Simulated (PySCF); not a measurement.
Frequency calculation, with input and output: TiN2

System: TiN2.
Method: UKS-based PBE0, Ti def2-TZVP, N def2-TZVP; non-relativistic Hamiltonian; density fitting (PySCF 2.14.0).

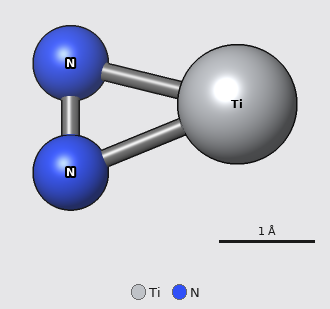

*The structure as given in the input (ball-and-stick view, seen at a tilt). Sticks mark near contacts.*

Bond lengths as drawn: N–N 1.21 Å and N–Ti 1.91 Å.

Input:
```python
from pyscf import gto, scf, dft
mol = gto.M(atom='''
Ti    -0.000000    -0.000000    -0.669451
N      0.602868     0.000000     1.146135
N     -0.602868    -0.000000     1.146135''',
    basis={'Ti': 'def2-TZVP', 'N': 'def2-TZVP'},
    charge=0, spin=0)
mf = dft.UKS(mol, xc='PBE0')
mf.grids.atom_grid = (75, 302)
aux = {'Ti': 'def2-universal-JKFIT', 'N': 'def2-universal-JKFIT'}
mf = mf.density_fit(auxbasis=aux)
mf.conv_tol = 1e-09
mf.diis_space = 10
mf.max_cycle = 60
mf.verbose = 4
mf.kernel()
```

The script is an equivalent of the set-up of the self-consistent field. The run itself was carried out by a driver, which started from the orbitals of the step before it where there was one and computed the further properties.

Machine: 2 threads of Arm Neoverse V2, 24 GiB of memory available, shared host.

Launch command:
```bash
OMP_NUM_THREADS=2 python axn.py task.json out
```

What the program printed:
```
init E= -958.591704434041
  alpha nocc = 18  HOMO = -0.171758713621591  LUMO = -0.0857929320370587
  beta  nocc = 18  HOMO = -0.200758955041197  LUMO = -0.0857929320370587
  HOMO = -0.171758713622  LUMO = -0.0857929320371  gap/eV = 2.33925
cycle= 1 E= -958.591704433959  delta_E= 8.21e-11  |g|= 1.78e-05  |ddm|= 1.86e-05
  alpha nocc = 18  HOMO = -0.171754566162751  LUMO = -0.0857894954207623
  beta  nocc = 18  HOMO = -0.200756333833683  LUMO = -0.0857894954207623
  HOMO = -0.171754566163  LUMO = -0.0857894954208  gap/eV = 2.33923
cycle= 2 E= -958.591704432394  delta_E= 1.56e-09  |g|= 6.24e-05  |ddm|= 5.41e-05
  alpha nocc = 18  HOMO = -0.171757723452113  LUMO = -0.0857921235899539
  beta  nocc = 18  HOMO = -0.200758009119612  LUMO = -0.0857921235899539
  HOMO = -0.171757723452  LUMO = -0.08579212359  gap/eV = 2.33924
cycle= 3 E= -958.591704434116  delta_E= -1.72e-09  |g|= 1.7e-06  |ddm|= 4.24e-05
  alpha nocc = 18  HOMO = -0.171757720369991  LUMO = -0.0857921371370907
  beta  nocc = 18  HOMO = -0.200758108033559  LUMO = -0.0857921371370907
  HOMO = -0.17175772037  LUMO = -0.0857921371371  gap/eV = 2.33924
cycle= 4 E= -958.591704434133  delta_E= -1.68e-11  |g|= 1.56e-06  |ddm|= 5.77e-06
  alpha nocc = 18  HOMO = -0.17175760877241  LUMO = -0.085792055918418
  beta  nocc = 18  HOMO = -0.200757881410325  LUMO = -0.085792055918418
  HOMO = -0.171757608772  LUMO = -0.0857920559184  gap/eV = 2.33924
Extra cycle  E= -958.591704434148  delta_E= -1.55e-11  |g|= 1.63e-06  |ddm|= 7.76e-06
converged SCF energy = -958.591704434148  <S^2> = 1.0025727  2S+1 = 2.2383679
```

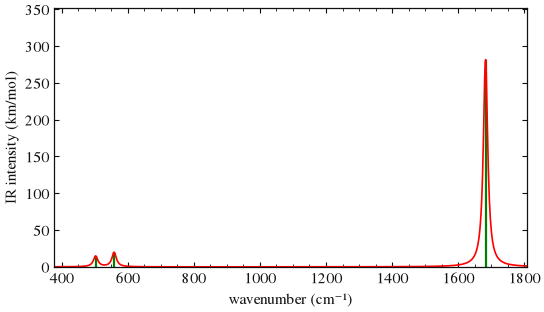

*Harmonic infrared spectrum, unscaled: sticks (degenerate modes added up, dark ones marked on the axis) with a Lorentzian envelope of 16 cm⁻¹ full width, scaled to the tallest stick.*

3 modes from 503 to 1683 cm⁻¹, none imaginary. The strongest line is at 1683 cm⁻¹ (282 km/mol). All modes, in cm⁻¹ (km/mol): 503 (14.5), 559 (19.6), 1683 (282).

Summary:

```csv
quantity,value
outcome,converged
total energy,−958.591704 hartree
⟨S²⟩,1.003
HOMO,−4.67 eV
LUMO,−2.33 eV
zero-point energy,0.006253 hartree
dipole moment,3.78 D
"wavenumbers, lowest and highest",503 and 1683 cm⁻¹
wall time,37 s (CPU time 68 s)
peak memory,1.1 GiB
```

Remarks:

Checks after the run noted: spin contamination. ⟨S²⟩ is 1.00 against 0.00 for a pure state: the solution is spin-contaminated.
